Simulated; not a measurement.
# TaTlO4: what a guessed cell relaxes into, part 2 of 3

The task: take a trial cell of TaTlO4 to zero force and stress.

DFT PBE, scalar-relativistic, plane waves, PAW. Earlier steps stand in the parts before.

## 4. Rough relaxation on the coarse mesh

Input file input.yaml:

```yaml
crystal:
  lattice:
    - [3.87264328, 0.0, 0.0]
    - [0.0, 3.87264328, 0.0]
    - [0.0, 0.0, 5.47674465]
  atoms:
    - { symbol: Ta, position: [0.0, 0.0, 0.0] }
    - { symbol: Tl, position: [0.5, 0.5, 0.5] }
    - { symbol: O, position: [0.5, 0.0, 0.25] }
    - { symbol: O, position: [0.0, 0.5, 0.75] }
    - { symbol: O, position: [0.5, 0.0, 0.75] }
    - { symbol: O, position: [0.0, 0.5, 0.25] }
basis:
  ecutwfc: 420
kpoints:
  mp_grid: { grid: [4, 4, 4] }
hamiltonian:
  xc: pbe
scf:
  occupations: { method: gaussian, width: 0.1 }
  lower_state_search: "off"
output:
  forces: true
  stress: true
  eigenvalues: true
relax:
  adjacent_minimum: "off"
  f_tol: 0.04
  max_steps: 70
  cell: { stress_tol: 0.4 }
```

On the command line:

```sh
$ dft run input.yaml --threads 1 --pin off --max-ram 2048MiB --backend cpu --events-out ev --progress --plain --runs-dir out
```

Output:

```text
Warning: RAYON_NUM_THREADS=1 ignored (pool sized by the plan → 1); use --threads N
Engine: dft, aarch64-unknown-linux-gnu
Pseudopotentials: kind: paw
Pseudopotential: Ta, paw, valence charge 13, recommended cutoff 420 eV (normal), Ta.paw
Pseudopotential: Tl, paw, valence charge 13, recommended cutoff 420 eV (normal), Tl.paw
Pseudopotential: O, paw, valence charge 6, recommended cutoff 420 eV (normal), O.paw
Functional definition: PBE
  parameter kappa = 0.804
  parameter beta = 0.06672455060314922
  exchange = pbe_x(kappa = kappa, mu = beta*pi^2/3)
  correlation = pbe_c(beta = beta)
Crystal: 6 atoms, lattice volume = 82.137 Å³
Basis set: ecut = 420 eV, 1611 PW (Γ), exchange–correlation on 54×54×80 points (8 copies of the dense FFT grid, shifted against one another)
Bands: 31, of which v1, the nominal top of the filled ones, is band 25 counted from 1 (24 counted from 0)
Symmetry: 16 space group operations
Space group: P4/mmm (ITA 123), of the structure as read, at distance tolerance 4.3e-5 Å
k-points: 18 of 64
Non-local potential: Ta, projectors of the file, l = 0: 3, l = 1: 2, l = 2: 2, l = 3: 1
Non-local potential: Tl, projectors of the file, l = 0: 2, l = 1: 2, l = 2: 2, l = 3: 1
Non-local potential: O, projectors of the file, l = 0: 2, l = 1: 2, l = 2: 1
PAW form: soft (Blöchl's): semilocal exchange-correlation on the pseudo side does not see the compensation charge
PAW one-centre angular grid: Ta, 590 points (default); XC on 64 Gauss nodes
PAW one-centre angular grid: Tl, 590 points (default); XC on 64 Gauss nodes
PAW one-centre angular grid: O, 110 points (default); XC on 64 Gauss nodes
Initial density: superposition of atomic densities (neutral atoms: chi_scale 0, normalization atom), corrected by the library's trained network
Initial wavefunctions: pseudopotential atomic-orbital guess
Functional: x = pbe(κ = 0.804, μ = 0.2195149727645171), c = pbe(β = 0.06672455060314922)
SCF iter   1: F=—  HF=-23643.740731 eV  |F-HF|=—  |Δ(HF+E_count)|=         —  Δρ=8.49e-3  dr2=7.43e-2  ethr=1.77e-3  ⟨swp⟩=5.2  Hψ=2359  notcnv=0
preconditioner: auto → LDOS  [metal: Δε(μ)=0.063 eV  Ē_g=10.005 eV  σ=0.100 eV  W_gap=0.33  n_scr=20 (ndim 8)  ℏωp=26.6 eV  f_vac=0.054  D(μ)=0.61/eV (n_scr^D=2)  β→1.0]
SCF iter   2: F=—  HF=-23643.805017 eV  |F-HF|=—  |Δ(HF+E_count)|=   6.43e-2  Δρ=1.94e-2  dr2=4.87e-1  ethr=1.49e-4  ⟨swp⟩=2.0  Hψ=1195  notcnv=0  defer=27
preconditioner: auto → Kerker (q_TF=auto, 2.512 Å⁻¹)  [metal: Δε(μ)=0.094 eV  Ē_g=9.703 eV  σ=0.100 eV  W_gap=0.42  n_scr=20 (ndim 8)  ℏωp=26.6 eV  f_vac=0.053  D(μ)=0.54/eV (n_scr^D=0)  β→0.5]
SCF iter   3: F=—  HF=-23643.731365 eV  |F-HF|=—  |Δ(HF+E_count)|=   7.37e-2  Δρ=2.07e-3  dr2=1.51e-3  ethr=1.49e-4  ⟨swp⟩=2.3  Hψ=1000  notcnv=0  defer=27
SCF iter   4: F=—  HF=-23643.731850 eV  |F-HF|=—  |Δ(HF+E_count)|=   4.85e-4  Δρ=2.97e-4  dr2=1.38e-4  ethr=3.03e-6  ⟨swp⟩=2.1  Hψ=750  notcnv=0  defer=25
SCF iter   5: F=—  HF=-23643.731901 eV  |F-HF|=—  |Δ(HF+E_count)|=   5.03e-5  Δρ=1.84e-4  dr2=5.39e-5  ethr=2.76e-7  ⟨swp⟩=2.1  Hψ=718  notcnv=0  defer=25
SCF iter   6: F=—  HF=-23643.731866 eV  |F-HF|=—  |Δ(HF+E_count)|=   3.44e-5  Δρ=7.61e-5  dr2=9.01e-6  ethr=1.08e-7  ⟨swp⟩=2.1  Hψ=729  notcnv=0
SCF iter   7: F=—  HF=-23643.731869 eV  |F-HF|=—  |Δ(HF+E_count)|=   3.09e-6  Δρ=2.11e-5  dr2=7.43e-7  ethr=1.80e-8  ⟨swp⟩=2.1  Hψ=755  notcnv=0
SCF iter   8: F=-23643.731870 eV  HF=-23643.731870 eV  |F-HF|=5.33e-8  |Δ(HF+E_count)|=   3.84e-7  Δρ=5.53e-6  dr2=3.51e-8  ethr=2.00e-10  ⟨swp⟩=7.1  Hψ=2485  notcnv=0
SCF 1 converged in 8 iterations: F = -23643.731870 eV  dr2 = 3.51e-8
relax step   1: F+E_penalty+E_count = -23643.73186970 eV  Δ(F+E_penalty+E_count) = +0.000e0 eV  max|allowed force component| = 2.667e0 eV/Å  Δτ_max = 0.0000 Å  P = -25.327 GPa  Ω = 82.137 Å³  (8 SCF iters, dr2 threshold 1.00e-7 eV, accepted)
Crystal: 6 atoms, lattice volume = 71.152 Å³
Basis set: ecut = 420 eV, 1409 PW (Γ), exchange–correlation on 54×54×80 points (8 copies of the dense FFT grid, shifted against one another)
Initial density: handed on by an earlier stage of this run
Initial wavefunctions: those handed on with the density
iter 1 solved again at ethr=8.14e-4 eV; its pass at ethr=3.10e-3 eV (dr2=4.07e-1 eV) is discarded
SCF iter   1: F=—  HF=-23645.892994 eV  |F-HF|=—  |Δ(HF+E_count)|=         —  Δρ=2.78e-2  dr2=4.04e-1  ethr=8.14e-4  ⟨swp⟩=1.0  Hψ=2804  notcnv=0
preconditioner: auto → LDOS  [metal: Δε(μ)=0.064 eV  Ē_g=11.733 eV  σ=0.100 eV  W_gap=0.35  n_scr=20 (ndim 8)  ℏωp=28.5 eV  f_vac=0.029  D(μ)=0.67/eV (n_scr^D=2)  β→1.0]
SCF iter   2: F=—  HF=-23645.960544 eV  |F-HF|=—  |Δ(HF+E_count)|=   6.76e-2  Δρ=3.32e-2  dr2=6.40e-1  ethr=8.08e-4  ⟨swp⟩=2.3  Hψ=1049  notcnv=0
preconditioner: auto → Resta (q_TF=auto, 2.573 Å⁻¹)  ε∞=7.3  [insulator: Δε(μ)=0.209 eV  Ē_g=11.392 eV  σ=0.100 eV  W_gap=0.56  n_scr=20 (ndim 8)  ℏωp=28.5 eV  f_vac=0.044  D(μ)=0.50/eV (n_scr^D=0)  ε∞_Penn≈7.3  β→0.5]
SCF iter   3: F=—  HF=-23645.808404 eV  |F-HF|=—  |Δ(HF+E_count)|=   1.52e-1  Δρ=4.34e-3  dr2=7.34e-3  ethr=8.08e-4  ⟨swp⟩=2.2  Hψ=1032  notcnv=0  defer=25
SCF iter   4: F=—  HF=-23645.810443 eV  |F-HF|=—  |Δ(HF+E_count)|=   2.04e-3  Δρ=1.01e-3  dr2=7.72e-4  ethr=1.47e-5  ⟨swp⟩=2.7  Hψ=964  notcnv=0  defer=25
SCF iter   5: F=—  HF=-23645.810691 eV  |F-HF|=—  |Δ(HF+E_count)|=   2.48e-4  Δρ=3.19e-4  dr2=6.92e-5  ethr=1.54e-6  ⟨swp⟩=2.0  Hψ=843  notcnv=0  defer=25
SCF iter   6: F=—  HF=-23645.810720 eV  |F-HF|=—  |Δ(HF+E_count)|=   2.87e-5  Δρ=1.11e-4  dr2=9.61e-6  ethr=1.38e-7  ⟨swp⟩=2.2  Hψ=796  notcnv=0  defer=25
SCF iter   7: F=-23645.810740 eV  HF=-23645.810740 eV  |F-HF|=8.17e-7  |Δ(HF+E_count)|=   1.98e-5  Δρ=2.25e-5  dr2=3.82e-7  ethr=1.20e-9  ⟨swp⟩=7.9  Hψ=2774  notcnv=0
SCF 2 converged in 7 iterations: F = -23645.810740 eV  dr2 = 3.82e-7
relax step   2: F+E_penalty+E_count = -23645.81074042 eV  Δ(F+E_penalty+E_count) = -2.079e0 eV  max|allowed force component| = 7.526e-1 eV/Å  Δτ_max = 0.1846 Å  P = -2.605 GPa  Ω = 71.152 Å³  energy of the carried Pulay correction = +4.316e-2 eV  (7 SCF iters, dr2 threshold 6.00e-7 eV, accepted)
Crystal: 6 atoms, lattice volume = 68.805 Å³
Basis set: ecut = 420 eV, 1327 PW (Γ), exchange–correlation on 54×54×80 points (8 copies of the dense FFT grid, shifted against one another)
iter 1 solved again at ethr=8.85e-5 eV; its pass at ethr=3.10e-3 eV (dr2=4.42e-2 eV) is discarded
SCF iter   1: F=—  HF=-23645.915068 eV  |F-HF|=—  |Δ(HF+E_count)|=         —  Δρ=1.04e-2  dr2=4.46e-2  ethr=8.85e-5  ⟨swp⟩=1.0  Hψ=3279  notcnv=0
preconditioner: auto → Resta (q_TF=auto, 2.587 Å⁻¹)  ε∞=6.9  [insulator: Δε(μ)=0.183 eV  Ē_g=11.917 eV  σ=0.100 eV  W_gap=0.54  n_scr=20 (ndim 8)  ℏωp=29.0 eV  f_vac=0.035  D(μ)=0.44/eV (n_scr^D=0)  ε∞_Penn≈6.9]
SCF iter   2: F=—  HF=-23645.908370 eV  |F-HF|=—  |Δ(HF+E_count)|=   6.70e-3  Δρ=5.16e-3  dr2=1.18e-2  ethr=8.85e-5  ⟨swp⟩=2.2  Hψ=745  notcnv=0
SCF iter   3: F=—  HF=-23645.907781 eV  |F-HF|=—  |Δ(HF+E_count)|=   5.89e-4  Δρ=2.04e-3  dr2=2.80e-3  ethr=2.37e-5  ⟨swp⟩=2.3  Hψ=773  notcnv=0
SCF iter   4: F=—  HF=-23645.907535 eV  |F-HF|=—  |Δ(HF+E_count)|=   2.46e-4  Δρ=5.75e-4  dr2=2.47e-4  ethr=5.60e-6  ⟨swp⟩=2.0  Hψ=845  notcnv=0
SCF iter   5: F=—  HF=-23645.907637 eV  |F-HF|=—  |Δ(HF+E_count)|=   1.02e-4  Δρ=1.08e-4  dr2=7.81e-6  ethr=4.95e-7  ⟨swp⟩=2.2  Hψ=948  notcnv=0
SCF iter   6: F=-23645.907648 eV  HF=-23645.907647 eV  |F-HF|=8.31e-7  |Δ(HF+E_count)|=   9.98e-6  Δρ=2.44e-5  dr2=4.48e-7  ethr=1.20e-9  ⟨swp⟩=4.3  Hψ=2785  notcnv=0
SCF 3 converged in 6 iterations: F = -23645.907648 eV  dr2 = 4.48e-7
relax step   3: F+E_penalty+E_count = -23645.90764811 eV  Δ(F+E_penalty+E_count) = -9.691e-2 eV  max|allowed force component| = 1.836e-1 eV/Å  Δτ_max = 0.0151 Å  P = +3.451 GPa  Ω = 68.805 Å³  energy of the carried Pulay correction = +5.320e-2 eV  (6 SCF iters, dr2 threshold 6.00e-7 eV, accepted)
[... 11 lines left out ...]
relax step   4: F+E_penalty+E_count = -23646.00087310 eV  Δ(F+E_penalty+E_count) = -9.322e-2 eV  max|allowed force component| = 8.174e-2 eV/Å  Δτ_max = 0.0010 Å  P = +0.236 GPa  Ω = 69.851 Å³  energy of the carried Pulay correction = +4.868e-2 eV  (6 SCF iters, dr2 threshold 6.00e-7 eV, accepted)
[... 8 lines left out ...]
relax step   5: F+E_penalty+E_count = -23646.00145926 eV  Δ(F+E_penalty+E_count) = -5.862e-4 eV  max|allowed force component| = 1.138e-2 eV/Å  Δτ_max = 0.0032 Å  P = +0.092 GPa  Ω = 69.850 Å³  energy of the carried Pulay correction = +4.869e-2 eV  (4 SCF iters, dr2 threshold 6.00e-7 eV, accepted)
[... 9 lines left out ...]
relax step   6: F+E_penalty+E_count = -23645.97996820 eV  Δ(F+E_penalty+E_count) = +2.149e-2 eV  max|allowed force component| = 1.104e-2 eV/Å  Δτ_max = 0.0000 Å  P = -0.494 GPa  Ω = 69.850 Å³  stress off target by 5.50e-1 GPa  SCF on the basis re-selected at this cell (its energy is not comparable with the rows above)  (5 SCF iters)
[... 10 lines left out ...]
relax step   7: F+E_penalty+E_count = -23645.98085066 eV  Δ(F+E_penalty+E_count) = -8.825e-4 eV  max|allowed force component| = 2.580e-3 eV/Å  Δτ_max = 0.0009 Å  P = -0.122 GPa  Ω = 69.718 Å³  energy of the carried Pulay correction = +6.082e-4 eV  (4 SCF iters, dr2 threshold 6.00e-7 eV, accepted)
iter 1 solved again at ethr=1.12e-8 eV; its pass at ethr=3.10e-3 eV (dr2=5.61e-6 eV) is discarded
SCF iter   1: F=—  HF=-23645.980330 eV  |F-HF|=—  |Δ(HF+E_count)|=         —  Δρ=2.36e-5  dr2=2.27e-7  ethr=1.12e-8  ⟨swp⟩=3.9  Hψ=4094  notcnv=0
preconditioner: auto → Resta (q_TF=auto, 2.581 Å⁻¹)  ε∞=7.0  [insulator: Δε(μ)=0.208 eV  Ē_g=11.813 eV  σ=0.100 eV  W_gap=0.53  n_scr=20 (ndim 8)  ℏωp=28.8 eV  f_vac=0.040  D(μ)=0.42/eV (n_scr^D=0)  ε∞_Penn≈7.0]
SCF iter   2: F=—  HF=-23645.980299 eV  |F-HF|=—  |Δ(HF+E_count)|=   3.12e-5  Δρ=1.33e-5  dr2=1.16e-7  ethr=4.54e-10  ⟨swp⟩=2.0  Hψ=937  notcnv=0
SCF iter   3: F=—  HF=-23645.980299 eV  |F-HF|=—  |Δ(HF+E_count)|=   1.26e-7  Δρ=6.37e-6  dr2=2.99e-8  ethr=2.32e-10  ⟨swp⟩=2.0  Hψ=806  notcnv=0
SCF iter   4: F=-23645.980299 eV  HF=-23645.980299 eV  |F-HF|=4.84e-9  |Δ(HF+E_count)|=   1.79e-8  Δρ=2.55e-6  dr2=2.79e-9  ethr=7.68e-12  ⟨swp⟩=3.0  Hψ=2268  notcnv=0
SCF 8 converged in 4 iterations: F = -23645.980299 eV  dr2 = 2.79e-9
relax step   8: F+E_penalty+E_count = -23645.98029873 eV  Δ(F+E_penalty+E_count) = +5.519e-4 eV  max|allowed force component| = 2.599e-3 eV/Å  Δτ_max = 0.0000 Å  P = -0.134 GPa  Ω = 69.718 Å³  stress off target by 1.75e-1 GPa  SCF on the basis re-selected at this cell (its energy is not comparable with the rows above)  (4 SCF iters)
basis re-selected at this cell: Δ(F+E_penalty+E_count) = +5.519e-4 eV, ΔP = -0.012 GPa vs the last step (what re-selecting the basis moved, of the pressure what is left beyond the Pulay correction that the steps carried, after the strain that the cell walked since its last selection, with what the two solves' SCF thresholds leave and, on support functions, any second-order correction that the steps lacked; it is no measure of the basis error at this ecutwfc). This SCF's stress stands 1.75e-1 GPa from its target on what of the cell is left free (relax.cell.stress_tol is 4.00e-1 GPa) and its largest allowed force component is 2.60e-3 eV/Å (relax.f_tol is 4.00e-2 eV/Å): within both
SCF converged after 4 iterations
Free energy (F): -23645.980299 eV
Harris-Foulkes:  -23645.980299 eV  (|F-HF|=4.84e-9)
Internal energy: -23645.978213 eV  (E = F + TS)
E sigma→0 (E₀):  -23645.979256 eV
Entropy (-TS):   -0.002086 eV (-0.348 meV/atom)
Fermi energy:    11.904373 eV
--- Per-component energies (eV) ---
  E_band       = -87.016255
  E_kinetic    = 1403.633479
  E_local      = -2605.443022  (includes V_loc(G=0)·N_el)
  E_nonlocal   = 524.274717
  E_hartree    = 925.977706
  E_xc         = -738.751725
  E_vxc        = -716.545922  (∫ρ·V_xc dr)
  E_paw        = -19203.447144  (= ΣΔE_a)
  E_vpaw       = -544.898881  (= ΣTr[D̂ρ^β])
  E_aug_tail   = 0.009949  (compensation charges beyond the density's cutoff)
  E_ewald      = -3952.232173
  E_smearing   = -0.002086  (= −TS)
  E_closure    = 0.000000  (closes the sum)
  Σ components = -23645.980299   (vs F -23645.980299, Δ=0.00e0)
--- Forces (eV/Å), atoms counted from 1 ---
  atom   1  Ta    -0.00000000     0.00000000     0.00000000
  atom   2  Tl     0.00000000     0.00000000     0.00000000
  atom   3  O      0.00000000    -0.00000000    -0.00259852
  atom   4  O      0.00000000    -0.00000000     0.00259852
  atom   5  O     -0.00000000     0.00000000     0.00259852
  atom   6  O     -0.00000000     0.00000000    -0.00259852
  max |Σ_I F_I| component: 1.39e-17 eV/Å
--- Stress (GPa, compression-positive) ---
       -0.113905      -0.000000      -0.000000
       -0.000000      -0.113905       0.000000
       -0.000000       0.000000      -0.175172
  P = ⅓ Tr σ = -0.1343 GPa (-1.343 kbar)
--- Band table (eV; the first three rows and the last of 18) ---
  k-point 0: bands = ["-57.4537", "-23.8892", "-23.7193", "-23.7193", "-7.5540", "-5.8692", "-5.7197", "-4.3592", "1.2425", "1.2891", "1.2891", "1.4004", "1.7082", "4.1379", "6.5279", "6.5279", "7.3913", "7.3913", "7.7983", "10.0087", "10.6194", "10.6194", "11.0781", "11.2570", "11.2570", "11.5494", "13.5836", "14.4135", "18.4530", "18.8904", "18.8904"]
  k-point 1: bands = ["-57.4537", "-23.8895", "-23.7193", "-23.7193", "-7.4150", "-6.0806", "-5.6219", "-4.5233", "1.2992", "1.2992", "1.4149", "1.4367", "1.7085", "4.7049", "6.1487", "6.1487", "7.6084", "7.9609", "7.9609", "8.3282", "10.5672", "10.5672", "11.0914", "11.1049", "11.1049", "12.9505", "13.5785", "14.5183", "18.5022", "18.5022", "18.5447"]
  k-point 2: bands = ["-57.4537", "-23.8899", "-23.7193", "-23.7193", "-7.2186", "-6.3467", "-5.4891", "-4.7194", "1.3095", "1.3095", "1.4673", "1.5911", "1.7088", "5.9190", "5.9190", "6.1311", "6.3520", "7.4152", "8.4404", "8.4404", "10.4150", "10.4150", "10.9942", "10.9942", "11.1037", "13.5733", "13.9082", "14.5752", "18.2168", "18.2168", "18.2321"]
  k-point 17: bands = ["-57.4487", "-23.8529", "-23.8529", "-23.8406", "-5.7825", "-5.7825", "-5.6952", "-5.6952", "1.2901", "1.5860", "1.7542", "1.8656", "1.8656", "5.1620", "5.2134", "5.3775", "7.5512", "8.4798", "8.4798", "8.6413", "8.9893", "8.9893", "10.9310", "11.3680", "12.0062", "13.7704", "14.4691", "14.5912", "15.9212", "15.9212", "18.0308"]
--- Relaxed structure (6 steps of the walk, 6 accepted, 2 SCFs on fresh bases) ---
  F+E_penalty+E_count = -23645.98029873 eV   max|allowed force component| = 2.599e-3 eV/Å   (the final SCF, on the basis selected at the relaxed cell)
  cell:  # Å, volume = 69.7179 Å³
    - [3.596015216815967, 1.1608517008371067e-33, -2.74529241464529e-33]
    - [-1.5844419288561895e-33, 3.596015216815967, -6.863234074233241e-34]
    - [-3.397125791923882e-33, -9.706078711632485e-34, 5.391399245659581]
  atoms:
    - { symbol: Ta, position: [-1.112745863475734e-32, 1.3676207603259804e-33, 1.7420894578081965e-18] }
    - { symbol: Tl, position: [0.5, 0.5, 0.5] }
    - { symbol: O, position: [0.5, -2.2627907125393493e-33, 0.21961710541218737] }
    - { symbol: O, position: [1.678444180374994e-33, 0.5, 0.7803828945878125] }
    - { symbol: O, position: [0.5, -2.213059048527496e-33, 0.7803828945878125] }
    - { symbol: O, position: [2.772541158421713e-33, 0.5, 0.21961710541218737] }
```

Run time: 23 s. Hardware: 1 thread of Arm Neoverse V1, shared host; peak memory 0.36 GiB.

Relaxation path:

```csv
step,energy from step 1 (eV/cell),largest force component (eV/Å),pressure (GPa),volume (Å³)
1,0.0000,2.6672,-25.33,82.14
2,-2.0789,0.7526,-2.60,71.15
3,-2.1758,0.1836,3.45,68.80
4,-2.2690,0.0817,0.24,69.85
5,-2.2696,0.0114,0.09,69.85
6,-2.2481,0.0110,-0.49,69.85
7,-2.2490,0.0026,-0.12,69.72
8,-2.2484,0.0026,-0.13,69.72
```

Step 1 is the start. Steps 6, 8 each repeat the geometry before them on a plane-wave basis chosen anew, so the energy can jump there without any move.

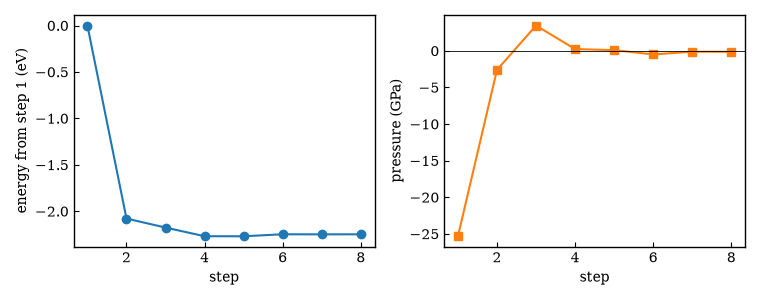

Energy and pressure along the relaxation.

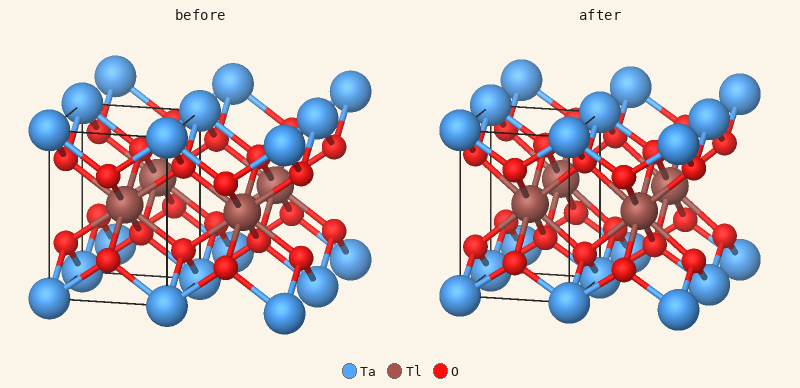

The structure before (left) and after (right) the relaxation, drawn at the same scale.

|  | before | after | change |
| --- | --- | --- | --- |
| a (Å) | 3.873 | 3.596 | -7.1 % |
| b (Å) | 3.873 | 3.596 | -7.1 % |
| c (Å) | 5.477 | 5.391 | -1.6 % |
| volume (Å³/atom) | 13.69 | 11.62 | -15.1 % |
| shortest distance (Å) | 2.371 | 2.153 | -9.2 % |
| space group (0.01 Å) | P4/mmm | P4/mmm | same |

Forces and stress were held to the start's 16 operations: a distortion of lower symmetry was not tested.

## 5. Another rough relaxation

The end of the coarse run is made exact in the group found at a tolerance of 0.06 Å and reduced to its primitive cell.

Input file input.yaml:

```yaml
crystal:
  lattice:
    - [3.5960152168, 0.0, 0.0]
    - [0.0, 3.5960152168, 0.0]
    - [0.0, 0.0, 5.3913992457]
  atoms:
    - { symbol: Ta, position: [0.0, 0.0, 0.0] }
    - { symbol: Tl, position: [0.5, 0.5, 0.5] }
    - { symbol: O, position: [0.5, 0.0, 0.2196171054] }
    - { symbol: O, position: [0.0, 0.5, 0.7803828946] }
    - { symbol: O, position: [0.5, 0.0, 0.7803828946] }
    - { symbol: O, position: [0.0, 0.5, 0.2196171054] }
basis:
  ecutwfc: 420
kpoints:
  mp_grid: { grid: [6, 6, 4] }
hamiltonian:
  xc: pbe
scf:
  occupations: { method: gaussian, width: 0.1 }
  lower_state_search: "off"
output:
  forces: true
  stress: true
  eigenvalues: true
relax:
  adjacent_minimum: "off"
  f_tol: 0.04
  max_steps: 70
  cell: { stress_tol: 0.4 }
```

On the command line:

```sh
$ dft run input.yaml --threads 1 --pin off --max-ram 2048MiB --backend cpu --events-out ev --progress --plain --runs-dir out
```

Output, cut to the lines that bear on the results:

```text
[...]
relax step   4: F+E_penalty+E_count = -23645.97049563 eV  Δ(F+E_penalty+E_count) = +8.614e-5 eV  max|allowed force component| = 6.169e-3 eV/Å  Δτ_max = 0.0000 Å  P = -0.018 GPa  Ω = 69.627 Å³  stress off target by 1.91e-2 GPa  SCF on the basis re-selected at this cell (its energy is not [...]
SCF converged after 3 iterations
Free energy (F): -23645.970496 eV
[...]
E sigma→0 (E₀):  -23645.969781 eV
[...]
    - [0.0, 0.0, 5.379416099526837]
  atoms:
    - { symbol: Ta, position: [6.973611429780792e-38, 4.358507143612995e-39, 0.0] }
    - { symbol: Tl, position: [0.5, 0.5, 0.5] }
    - { symbol: O, position: [0.5, 4.358507143612433e-39, 0.21994007023800205] }
    - { symbol: O, position: [6.973611429780762e-38, 0.5, 0.780059929761998] }
    - { symbol: O, position: [0.5, 4.358507143612433e-39, 0.780059929761998] }
    - { symbol: O, position: [6.973611429780762e-38, 0.5, 0.21994007023800205] }
```

Run time: 16 s. Hardware: 1 thread of Arm Neoverse V1, shared host; peak memory 0.37 GiB.

(Continued in part 3 of 3.)
